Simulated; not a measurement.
# ReSbP: what a guessed cell relaxes into, part 2 of 3

Where does this trial cell of ReSbP go when cell and atoms are let free?

DFT PBE, scalar-relativistic, plane waves, PAW.

### Step 3. Rough relaxation on the coarse mesh

Contents of input.yaml:

```yaml
crystal:
  lattice:
    - [3.74551685, 0.0, 0.0]
    - [0.0, 3.74551685, 0.0]
    - [0.0, 0.0, 4.56661661]
  atoms:
    - { symbol: Re, position: [0.0, 0.0, 0.5] }
    - { symbol: Sb, position: [0.0, 0.0, 0.0] }
    - { symbol: P, position: [0.5, 0.5, 0.0] }
basis:
  ecutwfc: 420
kpoints:
  mp_grid: { grid: [4, 4, 4] }
hamiltonian:
  xc: pbe
scf:
  occupations: { method: gaussian, width: 0.1 }
  lower_state_search: "off"
output:
  forces: true
  stress: true
  eigenvalues: true
relax:
  adjacent_minimum: "off"
  f_tol: 0.04
  max_steps: 70
  cell: { stress_tol: 0.4 }
```

Run with:

```console
$ dft run input.yaml --threads 1 --pin off --max-ram 2560MiB --backend cpu --events-out ev --progress --plain --runs-dir out
```

The program printed:

```text
Warning: RAYON_NUM_THREADS=1 ignored (pool sized by the plan → 1); use --threads N
Engine: dft, aarch64-unknown-linux-gnu
Pseudopotentials: kind: paw
Pseudopotential: Re, paw, valence charge 15, recommended cutoff 420 eV (normal), Re.paw
Pseudopotential: Sb, paw, valence charge 15, recommended cutoff 420 eV (normal), Sb.paw
Pseudopotential: P, paw, valence charge 5, recommended cutoff 420 eV (normal), P.paw
Functional definition: PBE
  parameter kappa = 0.804
  parameter beta = 0.06672455060314922
  exchange = pbe_x(kappa = kappa, mu = beta*pi^2/3)
  correlation = pbe_c(beta = beta)
Crystal: 3 atoms, lattice volume = 64.065 Å³
Basis set: ecut = 420 eV, 1239 PW (Γ), exchange–correlation on 54×54×64 points (8 copies of the dense FFT grid, shifted against one another)
Bands: 22, of which v1, the nominal top of the filled ones, is band 18 counted from 1 (17 counted from 0)
Symmetry: 16 space group operations
Space group: P4/mmm (ITA 123), of the structure as read, at distance tolerance 4.0e-5 Å
k-points: 18 of 64
Non-local potential: Re, projectors of the file, l = 0: 3, l = 1: 2, l = 2: 2, l = 3: 1
Non-local potential: Sb, projectors of the file, l = 0: 2, l = 1: 2, l = 2: 2, l = 3: 2
Non-local potential: P, projectors of the file, l = 0: 2, l = 1: 2, l = 2: 2
PAW form: soft (Blöchl's): semilocal exchange-correlation on the pseudo side does not see the compensation charge
PAW one-centre angular grid: Re, 590 points (default); XC on 64 Gauss nodes
PAW one-centre angular grid: Sb, 590 points (default); XC on 64 Gauss nodes
PAW one-centre angular grid: P, 110 points (default); XC on 64 Gauss nodes
Initial density: superposition of atomic densities (neutral atoms: chi_scale 0, normalization atom), corrected by the library's trained network
Initial wavefunctions: pseudopotential atomic-orbital guess
Functional: x = pbe(κ = 0.804, μ = 0.2195149727645171), c = pbe(β = 0.06672455060314922)
SCF iter   1: F=—  HF=-18100.445110 eV  |F-HF|=—  |Δ(HF+E_count)|=         —  Δρ=8.50e-3  dr2=6.75e-2  ethr=1.77e-3  ⟨swp⟩=6.4  Hψ=1958  notcnv=0
preconditioner: auto → Kerker (q_TF=auto, 2.467 Å⁻¹)  [metal: Δε(μ)=0.075 eV  Ē_g=6.488 eV  σ=0.100 eV  W_gap=0.40  n_scr=18 (ndim 8)  ℏωp=19.1 eV  f_vac=0.000  D(μ)=4.97/eV (n_scr^D=56)]
SCF iter   2: F=—  HF=-18100.440769 eV  |F-HF|=—  |Δ(HF+E_count)|=   4.34e-3  Δρ=3.99e-3  dr2=2.17e-2  ethr=1.93e-4  ⟨swp⟩=1.6  Hψ=561  notcnv=0
SCF iter   3: F=—  HF=-18100.438548 eV  |F-HF|=—  |Δ(HF+E_count)|=   2.22e-3  Δρ=7.71e-4  dr2=7.33e-4  ethr=6.19e-5  ⟨swp⟩=1.8  Hψ=418  notcnv=0
SCF iter   4: F=—  HF=-18100.438463 eV  |F-HF|=—  |Δ(HF+E_count)|=   8.55e-5  Δρ=1.83e-4  dr2=3.28e-5  ethr=2.09e-6  ⟨swp⟩=2.0  Hψ=542  notcnv=0
SCF iter   5: F=—  HF=-18100.438486 eV  |F-HF|=—  |Δ(HF+E_count)|=   2.31e-5  Δρ=9.64e-5  dr2=6.34e-6  ethr=9.37e-8  ⟨swp⟩=2.6  Hψ=658  notcnv=0
SCF iter   6: F=—  HF=-18100.438486 eV  |F-HF|=—  |Δ(HF+E_count)|=   3.76e-7  Δρ=2.47e-5  dr2=6.56e-7  ethr=1.81e-8  ⟨swp⟩=2.6  Hψ=628  notcnv=0
SCF iter   7: F=-18100.438486 eV  HF=-18100.438486 eV  |F-HF|=4.57e-9  |Δ(HF+E_count)|=   1.83e-7  Δρ=7.13e-6  dr2=3.62e-8  ethr=2.86e-10  ⟨swp⟩=7.8  Hψ=1877  notcnv=0
SCF 1 converged in 7 iterations: F = -18100.438486 eV  dr2 = 3.62e-8
relax step   1: F+E_penalty+E_count = -18100.43848642 eV  Δ(F+E_penalty+E_count) = +0.000e0 eV  max|allowed force component| = 2.367e-30 eV/Å  Δτ_max = 0.0000 Å  P = +23.347 GPa  Ω = 64.065 Å³  (7 SCF iters, dr2 threshold 1.00e-7 eV, accepted)
Crystal: 3 atoms, lattice volume = 67.104 Å³
Basis set: ecut = 420 eV, 1297 PW (Γ), exchange–correlation on 54×54×64 points (8 copies of the dense FFT grid, shifted against one another)
Initial density: handed on by an earlier stage of this run
Initial wavefunctions: those handed on with the density
iter 1 solved again at ethr=8.06e-4 eV; its pass at ethr=3.10e-3 eV (dr2=2.82e-1 eV) is discarded
SCF iter   1: F=—  HF=-18101.491182 eV  |F-HF|=—  |Δ(HF+E_count)|=         —  Δρ=1.30e-2  dr2=2.82e-1  ethr=8.06e-4  ⟨swp⟩=1.2  Hψ=2507  notcnv=0
preconditioner: auto → Kerker (q_TF=auto, 2.448 Å⁻¹)  [metal: Δε(μ)=0.035 eV  Ē_g=6.229 eV  σ=0.100 eV  W_gap=0.19  n_scr=18 (ndim 8)  ℏωp=18.7 eV  f_vac=0.000  D(μ)=5.05/eV (n_scr^D=56)]
SCF iter   2: F=—  HF=-18101.465185 eV  |F-HF|=—  |Δ(HF+E_count)|=   2.60e-2  Δρ=7.32e-3  dr2=9.70e-2  ethr=8.05e-4  ⟨swp⟩=1.4  Hψ=411  notcnv=0
SCF iter   3: F=—  HF=-18101.451319 eV  |F-HF|=—  |Δ(HF+E_count)|=   1.39e-2  Δρ=8.04e-4  dr2=5.45e-4  ethr=2.77e-4  ⟨swp⟩=1.8  Hψ=434  notcnv=0
SCF iter   4: F=—  HF=-18101.451296 eV  |F-HF|=—  |Δ(HF+E_count)|=   2.37e-5  Δρ=1.97e-4  dr2=3.02e-5  ethr=1.56e-6  ⟨swp⟩=2.1  Hψ=637  notcnv=0
SCF iter   5: F=—  HF=-18101.451313 eV  |F-HF|=—  |Δ(HF+E_count)|=   1.78e-5  Δρ=5.89e-5  dr2=3.36e-6  ethr=8.63e-8  ⟨swp⟩=2.6  Hψ=615  notcnv=0
SCF iter   6: F=—  HF=-18101.451314 eV  |F-HF|=—  |Δ(HF+E_count)|=   4.02e-7  Δρ=1.75e-5  dr2=3.86e-7  ethr=9.60e-9  ⟨swp⟩=2.7  Hψ=647  notcnv=0
SCF iter   7: F=-18101.451314 eV  HF=-18101.451314 eV  |F-HF|=1.06e-9  |Δ(HF+E_count)|=   5.19e-8  Δρ=6.86e-6  dr2=4.91e-8  ethr=8.57e-10  ⟨swp⟩=6.8  Hψ=1653  notcnv=0
SCF 2 converged in 7 iterations: F = -18101.451314 eV  dr2 = 4.91e-8
relax step   2: F+E_penalty+E_count = -18101.45131383 eV  Δ(F+E_penalty+E_count) = -1.013e0 eV  max|allowed force component| = 2.367e-30 eV/Å  Δτ_max = 0.0000 Å  P = +10.837 GPa  Ω = 67.104 Å³  energy of the carried Pulay correction = -1.288e-3 eV  (7 SCF iters, dr2 threshold 3.00e-7 eV, accepted)
Crystal: 3 atoms, lattice volume = 68.397 Å³
Basis set: ecut = 420 eV, 1329 PW (Γ), exchange–correlation on 54×54×64 points (8 copies of the dense FFT grid, shifted against one another)
iter 1 solved again at ethr=4.56e-4 eV; its pass at ethr=3.10e-3 eV (dr2=1.60e-1 eV) is discarded
SCF iter   1: F=—  HF=-18101.905370 eV  |F-HF|=—  |Δ(HF+E_count)|=         —  Δρ=1.12e-2  dr2=1.61e-1  ethr=4.56e-4  ⟨swp⟩=1.3  Hψ=2449  notcnv=0
preconditioner: auto → Kerker (q_TF=auto, 2.440 Å⁻¹)  [metal: Δε(μ)=0.030 eV  Ē_g=6.111 eV  σ=0.100 eV  W_gap=0.17  n_scr=18 (ndim 8)  ℏωp=18.5 eV  f_vac=0.000  D(μ)=6.84/eV (n_scr^D=98)]
SCF iter   2: F=—  HF=-18101.884612 eV  |F-HF|=—  |Δ(HF+E_count)|=   2.08e-2  Δρ=5.58e-3  dr2=4.75e-2  ethr=4.56e-4  ⟨swp⟩=1.6  Hψ=411  notcnv=0
SCF iter   3: F=—  HF=-18101.876300 eV  |F-HF|=—  |Δ(HF+E_count)|=   8.31e-3  Δρ=1.05e-3  dr2=1.18e-3  ethr=1.36e-4  ⟨swp⟩=1.7  Hψ=424  notcnv=0
SCF iter   4: F=—  HF=-18101.876177 eV  |F-HF|=—  |Δ(HF+E_count)|=   1.23e-4  Δρ=2.66e-4  dr2=6.66e-5  ethr=3.37e-6  ⟨swp⟩=2.0  Hψ=515  notcnv=0
SCF iter   5: F=—  HF=-18101.876150 eV  |F-HF|=—  |Δ(HF+E_count)|=   2.68e-5  Δρ=6.50e-5  dr2=5.85e-6  ethr=1.90e-7  ⟨swp⟩=2.2  Hψ=527  notcnv=0
SCF iter   6: F=—  HF=-18101.876151 eV  |F-HF|=—  |Δ(HF+E_count)|=   1.09e-6  Δρ=2.27e-5  dr2=5.84e-7  ethr=1.67e-8  ⟨swp⟩=2.1  Hψ=451  notcnv=0
SCF iter   7: F=-18101.876151 eV  HF=-18101.876151 eV  |F-HF|=4.87e-10  |Δ(HF+E_count)|=   1.95e-7  Δρ=5.65e-6  dr2=3.02e-8  ethr=8.57e-10  ⟨swp⟩=6.8  Hψ=1687  notcnv=0
SCF 3 converged in 7 iterations: F = -18101.876151 eV  dr2 = 3.02e-8
relax step   3: F+E_penalty+E_count = -18101.87615149 eV  Δ(F+E_penalty+E_count) = -4.248e-1 eV  max|allowed force component| = 1.085e-30 eV/Å  Δτ_max = 0.0000 Å  P = +4.270 GPa  Ω = 68.397 Å³  energy of the carried Pulay correction = -1.762e-3 eV  (7 SCF iters, dr2 threshold 3.00e-7 eV, accepted)
Crystal: 3 atoms, lattice volume = 69.991 Å³
Basis set: ecut = 420 eV, 1369 PW (Γ), exchange–correlation on 54×54×64 points (8 copies of the dense FFT grid, shifted against one another)
iter 1 solved again at ethr=1.58e-4 eV; its pass at ethr=3.10e-3 eV (dr2=5.53e-2 eV) is discarded
SCF iter   1: F=—  HF=-18101.960022 eV  |F-HF|=—  |Δ(HF+E_count)|=         —  Δρ=6.16e-3  dr2=5.58e-2  ethr=1.58e-4  ⟨swp⟩=1.7  Hψ=2359  notcnv=0
preconditioner: auto → Kerker (q_TF=auto, 2.431 Å⁻¹)  [metal: Δε(μ)=0.033 eV  Ē_g=5.987 eV  σ=0.100 eV  W_gap=0.19  n_scr=18 (ndim 8)  ℏωp=18.3 eV  f_vac=0.000  D(μ)=6.63/eV (n_scr^D=90)]
SCF iter   2: F=—  HF=-18101.953780 eV  |F-HF|=—  |Δ(HF+E_count)|=   6.24e-3  Δρ=3.05e-3  dr2=1.66e-2  ethr=1.58e-4  ⟨swp⟩=1.1  Hψ=397  notcnv=0
SCF iter   3: F=—  HF=-18101.951199 eV  |F-HF|=—  |Δ(HF+E_count)|=   2.58e-3  Δρ=5.58e-4  dr2=3.47e-4  ethr=4.73e-5  ⟨swp⟩=1.4  Hψ=427  notcnv=0
SCF iter   4: F=—  HF=-18101.951162 eV  |F-HF|=—  |Δ(HF+E_count)|=   3.70e-5  Δρ=1.38e-4  dr2=1.66e-5  ethr=9.91e-7  ⟨swp⟩=2.0  Hψ=524  notcnv=0
SCF iter   5: F=—  HF=-18101.951126 eV  |F-HF|=—  |Δ(HF+E_count)|=   3.57e-5  Δρ=3.85e-5  dr2=2.10e-6  ethr=4.75e-8  ⟨swp⟩=2.4  Hψ=537  notcnv=0
SCF iter   6: F=-18101.951127 eV  HF=-18101.951127 eV  |F-HF|=3.47e-8  |Δ(HF+E_count)|=   4.59e-7  Δρ=1.29e-5  dr2=1.71e-7  ethr=8.57e-10  ⟨swp⟩=7.2  Hψ=1784  notcnv=0
SCF 4 converged in 6 iterations: F = -18101.951127 eV  dr2 = 1.71e-7
relax step   4: F+E_penalty+E_count = -18101.95112660 eV  Δ(F+E_penalty+E_count) = -7.498e-2 eV  max|allowed force component| = 4.572e-28 eV/Å  Δτ_max = 0.0000 Å  P = +0.854 GPa  Ω = 69.991 Å³  energy of the carried Pulay correction = -2.399e-3 eV  (6 SCF iters, dr2 threshold 3.00e-7 eV, accepted)
Crystal: 3 atoms, lattice volume = 70.281 Å³
Basis set: ecut = 420 eV, 1393 PW (Γ), exchange–correlation on 54×54×64 points (8 copies of the dense FFT grid, shifted against one another)
iter 1 solved again at ethr=4.12e-5 eV; its pass at ethr=3.10e-3 eV (dr2=1.44e-2 eV) is discarded
SCF iter   1: F=—  HF=-18101.961887 eV  |F-HF|=—  |Δ(HF+E_count)|=         —  Δρ=3.06e-3  dr2=1.32e-2  ethr=4.12e-5  ⟨swp⟩=1.7  Hψ=2219  notcnv=0
preconditioner: auto → Kerker (q_TF=auto, 2.429 Å⁻¹)  [metal: Δε(μ)=0.056 eV  Ē_g=5.959 eV  σ=0.100 eV  W_gap=0.30  n_scr=18 (ndim 8)  ℏωp=18.3 eV  f_vac=0.000  D(μ)=6.54/eV (n_scr^D=90)]
SCF iter   2: F=—  HF=-18101.960327 eV  |F-HF|=—  |Δ(HF+E_count)|=   1.56e-3  Δρ=1.49e-3  dr2=3.72e-3  ethr=3.77e-5  ⟨swp⟩=1.6  Hψ=423  notcnv=0
SCF iter   3: F=—  HF=-18101.959715 eV  |F-HF|=—  |Δ(HF+E_count)|=   6.12e-4  Δρ=3.04e-4  dr2=1.08e-4  ethr=1.06e-5  ⟨swp⟩=1.4  Hψ=415  notcnv=0
SCF iter   4: F=—  HF=-18101.959641 eV  |F-HF|=—  |Δ(HF+E_count)|=   7.40e-5  Δρ=7.46e-5  dr2=4.22e-6  ethr=3.07e-7  ⟨swp⟩=2.1  Hψ=506  notcnv=0
SCF iter   5: F=—  HF=-18101.959641 eV  |F-HF|=—  |Δ(HF+E_count)|=   4.47e-7  Δρ=2.00e-5  dr2=6.33e-7  ethr=1.21e-8  ⟨swp⟩=2.1  Hψ=529  notcnv=0
SCF iter   6: F=-18101.959641 eV  HF=-18101.959641 eV  |F-HF|=2.19e-9  |Δ(HF+E_count)|=   1.00e-7  Δρ=7.52e-6  dr2=6.35e-8  ethr=8.57e-10  ⟨swp⟩=6.7  Hψ=1644  notcnv=0
SCF 5 converged in 6 iterations: F = -18101.959641 eV  dr2 = 6.35e-8
relax step   5: F+E_penalty+E_count = -18101.95964136 eV  Δ(F+E_penalty+E_count) = -8.515e-3 eV  max|allowed force component| = 1.578e-30 eV/Å  Δτ_max = 0.0000 Å  P = -0.087 GPa  Ω = 70.281 Å³  energy of the carried Pulay correction = -2.496e-3 eV  (6 SCF iters, dr2 threshold 3.00e-7 eV, accepted)
Basis set: ecut = 420 eV, 1393 PW (Γ), exchange–correlation on 50×50×72 points (8 copies of the dense FFT grid, shifted against one another)
Initial wavefunctions: pseudopotential atomic-orbital guess (no wavefunctions were taken with the density)
iter 1 solved again at ethr=2.61e-7 eV; its pass at ethr=3.10e-3 eV (dr2=9.13e-5 eV) is discarded
SCF iter   1: F=—  HF=-18101.966826 eV  |F-HF|=—  |Δ(HF+E_count)|=         —  Δρ=2.53e-4  dr2=5.41e-6  ethr=2.61e-7  ⟨swp⟩=3.7  Hψ=3078  notcnv=0
preconditioner: auto → Kerker (q_TF=auto, 2.429 Å⁻¹)  [metal: Δε(μ)=0.057 eV  Ē_g=5.957 eV  σ=0.100 eV  W_gap=0.31  n_scr=18 (ndim 8)  ℏωp=18.3 eV  f_vac=0.000  D(μ)=6.33/eV (n_scr^D=90)]
SCF iter   2: F=—  HF=-18101.966887 eV  |F-HF|=—  |Δ(HF+E_count)|=   6.12e-5  Δρ=1.36e-4  dr2=1.63e-6  ethr=1.55e-8  ⟨swp⟩=2.0  Hψ=532  notcnv=0
SCF iter   3: F=—  HF=-18101.966898 eV  |F-HF|=—  |Δ(HF+E_count)|=   1.13e-5  Δρ=7.49e-6  dr2=1.91e-8  ethr=4.65e-9  ⟨swp⟩=2.0  Hψ=552  notcnv=0
SCF iter   4: F=—  HF=-18101.966898 eV  |F-HF|=—  |Δ(HF+E_count)|=   1.24e-8  Δρ=2.03e-6  dr2=2.66e-9  ethr=5.46e-11  ⟨swp⟩=2.3  Hψ=645  notcnv=0
iter 5 did not close the SCF: its close was put off for the readings that it lacked (scf_convergence_deferred on its scf_iter line)
SCF iter   5: F=-18101.966898 eV  HF=-18101.966898 eV  |F-HF|=1.86e-10  |Δ(HF+E_count)|=  8.84e-10  Δρ=6.18e-7  dr2=4.37e-10  ethr=7.61e-12  ⟨swp⟩=2.4  Hψ=528  notcnv=0
SCF iter   6: F=-18101.966898 eV  HF=-18101.966898 eV  |F-HF|=0.00e0  |Δ(HF+E_count)|=  2.47e-10  Δρ=2.03e-7  dr2=5.52e-11  ethr=1.25e-12  ⟨swp⟩=3.9  Hψ=1585  notcnv=0
SCF 6 converged in 6 iterations: F = -18101.966898 eV  dr2 = 5.52e-11
relax step   6: F+E_penalty+E_count = -18101.96689822 eV  Δ(F+E_penalty+E_count) = -7.257e-3 eV  max|allowed force component| = 5.588e-31 eV/Å  Δτ_max = 0.0000 Å  P = +0.055 GPa  Ω = 70.281 Å³  stress off target by 3.10e-1 GPa  SCF on the basis re-selected at this cell (its energy is not comparable with the rows above)  (6 SCF iters)
basis re-selected at this cell: Δ(F+E_penalty+E_count) = -7.257e-3 eV, ΔP = +0.142 GPa vs the last step (what re-selecting the basis moved, of the pressure what is left beyond the Pulay correction that the steps carried, after the strain that the cell walked since its last selection, with what the two solves' SCF thresholds leave and, on support functions, any second-order correction that the steps lacked; it is no measure of the basis error at this ecutwfc). The dense FFT grid was sized anew with the basis: this SCF ran on 25×25×36 points, the steps before it on 27×27×32, so part of this shift can come from that change (see relax.cell in the input reference). This SCF's stress stands 3.10e-1 GPa from its target on what of the cell is left free (relax.cell.stress_tol is 4.00e-1 GPa) and its largest allowed force component is 5.59e-31 eV/Å (relax.f_tol is 4.00e-2 eV/Å): within both
SCF converged after 6 iterations
Free energy (F): -18101.966898 eV
Harris-Foulkes:  -18101.966898 eV  (|F-HF|=0.00e0)
Internal energy: -18101.935266 eV  (E = F + TS)
E sigma→0 (E₀):  -18101.951082 eV
Entropy (-TS):   -0.031633 eV (-10.544 meV/atom)
Fermi energy:    10.651042 eV
--- Per-component energies (eV) ---
  E_band       = -397.072345
  E_kinetic    = 810.428482
  E_local      = -3190.266874  (includes V_loc(G=0)·N_el)
  E_nonlocal   = 453.590332
  E_hartree    = 1316.157769
  E_xc         = -597.338599
  E_vxc        = -452.801030  (∫ρ·V_xc dr)
  E_paw        = -13807.421489  (= ΣΔE_a)
  E_vpaw       = -650.338837  (= ΣTr[D̂ρ^β])
  E_aug_tail   = -0.000074  (compensation charges beyond the density's cutoff)
  E_ewald      = -3087.084812
  E_smearing   = -0.031633  (= −TS)
  E_closure    = -0.000000  (closes the sum)
  Σ components = -18101.966898   (vs F -18101.966898, Δ=0.00e0)
--- Forces (eV/Å), atoms counted from 1 ---
  atom   1  Re     0.00000000     0.00000000     0.00000000
  atom   2  Sb     0.00000000     0.00000000     0.00000000
  atom   3  P      0.00000000     0.00000000     0.00000000
  max |Σ_I F_I| component: 1.87e-30 eV/Å
--- Stress (GPa, compression-positive) ---
       -0.071871      -0.000000       0.000000
       -0.000000      -0.071871       0.000000
        0.000000       0.000000       0.309710
  P = ⅓ Tr σ = 0.0553 GPa (0.553 kbar)
--- Band table (eV; the first three rows and the last of 18) ---
  k-point 0: bands = ["-68.9369", "-30.8264", "-30.8264", "-30.8050", "-18.5639", "-18.5594", "-18.4327", "-18.3721", "-18.3721", "-3.2241", "5.2795", "6.2885", "7.1235", "7.1235", "8.0353", "9.3609", "10.3527", "10.3527", "11.2610", "12.3884", "13.1257", "14.1056"]
  k-point 1: bands = ["-68.9368", "-30.8265", "-30.8265", "-30.8110", "-18.5639", "-18.5594", "-18.4130", "-18.3709", "-18.3709", "-3.1007", "4.7515", "5.9461", "6.9645", "6.9645", "8.6853", "9.4116", "10.6753", "10.6753", "11.2652", "11.2899", "13.8483", "15.0707"]
  k-point 2: bands = ["-68.9368", "-30.8267", "-30.8267", "-30.8171", "-18.5638", "-18.5594", "-18.3932", "-18.3696", "-18.3696", "-2.9665", "4.1103", "6.2205", "6.8248", "6.8248", "8.2191", "9.4653", "10.9981", "10.9981", "11.2695", "11.9305", "13.6110", "15.8871"]
  k-point 17: bands = ["-68.9359", "-30.8470", "-30.8470", "-30.8134", "-18.5907", "-18.5176", "-18.3769", "-18.3769", "-18.3702", "0.8807", "1.8695", "3.8855", "3.8855", "6.2800", "8.1351", "10.4929", "10.4929", "11.5185", "11.8099", "12.2906", "12.2906", "12.8035"]
--- Relaxed structure (5 steps of the walk, 5 accepted, 1 SCFs on fresh bases) ---
  F+E_penalty+E_count = -18101.96689822 eV   max|allowed force component| = 5.588e-31 eV/Å   (the final SCF, on the basis selected at the relaxed cell)
  cell:  # Å, volume = 70.2807 Å³
    - [3.686766544762451, 7.211177926751138e-34, 0.0]
    - [7.211177926751138e-34, 3.686766544762451, 0.0]
    - [0.0, 0.0, 5.170647463522093]
  atoms:
    - { symbol: Re, position: [1.5273564111724124e-36, 6.642954254071794e-37, 0.49999999999999994] }
    - { symbol: Sb, position: [-1.3599748866603677e-37, 2.6728737195517215e-37, 0.0] }
    - { symbol: P, position: [0.5, 0.5, 0.0] }
```

Wall time 21 s (1 thread of Arm Neoverse N1, shared host); peak memory 0.35 GiB.

Step by step:

| step | energy from step 1 (eV/cell) | largest force component (eV/Å) | pressure (GPa) | volume (Å³) |
| --- | --- | --- | --- | --- |
| 1 | 0.0000 | 0.0000 | 23.35 | 64.06 |
| 2 | -1.0128 | 0.0000 | 10.84 | 67.10 |
| 3 | -1.4377 | 0.0000 | 4.27 | 68.40 |
| 4 | -1.5126 | 0.0000 | 0.85 | 69.99 |
| 5 | -1.5212 | 0.0000 | -0.09 | 70.28 |
| 6 | -1.5284 | 0.0000 | 0.06 | 70.28 |

Step 1 is the start. Step 6 repeats the geometry before it on a plane-wave basis chosen anew for that cell, so its energy need not be comparable with the rows above.

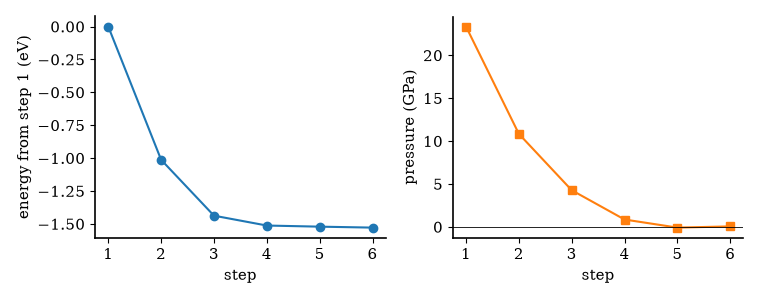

Energy and pressure along the relaxation.

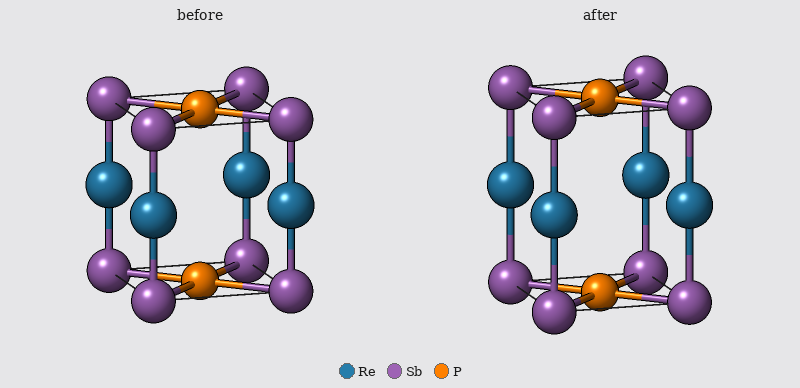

Before and after, at one scale.

|  | before | after | change |
| --- | --- | --- | --- |
| a (Å) | 3.746 | 3.687 | -1.6 % |
| b (Å) | 3.746 | 3.687 | -1.6 % |
| c (Å) | 4.567 | 5.171 | +13.2 % |
| volume (Å³/atom) | 21.35 | 23.43 | +9.7 % |
| shortest distance (Å) | 2.283 | 2.585 | +13.2 % |
| space group (0.01 Å) | P4/mmm | P4/mmm | same |

Forces and stress were held to the start's 16 operations: a distortion of lower symmetry was not tested.

### Step 4. Coarse relaxation, continued

The end of the coarse run is made exact in the group found at a tolerance of 0.06 Å and reduced to its primitive cell.

Changes to input.yaml since step 3:

```diff
@@ -2,5 +2,5 @@
   lattice:
-    - [3.74551685, 0.0, 0.0]
-    - [0.0, 3.74551685, 0.0]
-    - [0.0, 0.0, 4.56661661]
+    - [3.6867665448, 0.0, 0.0]
+    - [0.0, 3.6867665448, 0.0]
+    - [0.0, 0.0, 5.1706474635]
   atoms:
@@ -12,3 +12,3 @@
 kpoints:
-  mp_grid: { grid: [4, 4, 4] }
+  mp_grid: { grid: [6, 6, 4] }
 hamiltonian:
```

Run with:

```console
$ dft run input.yaml --threads 1 --pin off --max-ram 2560MiB --backend cpu --events-out ev --progress --plain --runs-dir out
```

The program printed (excerpt; [...] marks lines left out):

```text
[...]
relax step   2: F+E_penalty+E_count = -18101.94366588 eV  Δ(F+E_penalty+E_count) = -2.038e-8 eV  max|allowed force component| = 2.630e-30 eV/Å  Δτ_max = 0.0000 Å  P = -0.161 GPa  Ω = 70.281 Å³  stress off target by 1.75e-1 GPa  SCF on the basis re-selected at this cell (its energy is not [...]
SCF converged after 6 iterations
Free energy (F): -18101.943666 eV
[...]
E sigma→0 (E₀):  -18101.930821 eV
[...]
[... band rows left out ...]
[...]
--- Relaxed structure (1 steps of the walk, 1 accepted, 1 SCFs on fresh bases) ---
  F+E_penalty+E_count = -18101.94366588 eV   max|allowed force component| = 2.630e-30 eV/Å   (the final SCF, on the basis selected at the relaxed cell)
  cell:  # Å, volume = 70.2807 Å³
    - [3.6867665448, 0.0, 0.0]
    - [0.0, 3.6867665448, 0.0]
    - [0.0, 0.0, 5.1706474635]
  atoms:
    - { symbol: Re, position: [0.0, 0.0, 0.5] }
    - { symbol: Sb, position: [0.0, 0.0, 0.0] }
    - { symbol: P, position: [0.5, 0.5, 0.0] }
```

It took 11 s on 1 thread of Arm Neoverse N1, shared host; peak memory 0.36 GiB.

(Continued in part 3 of 3.)
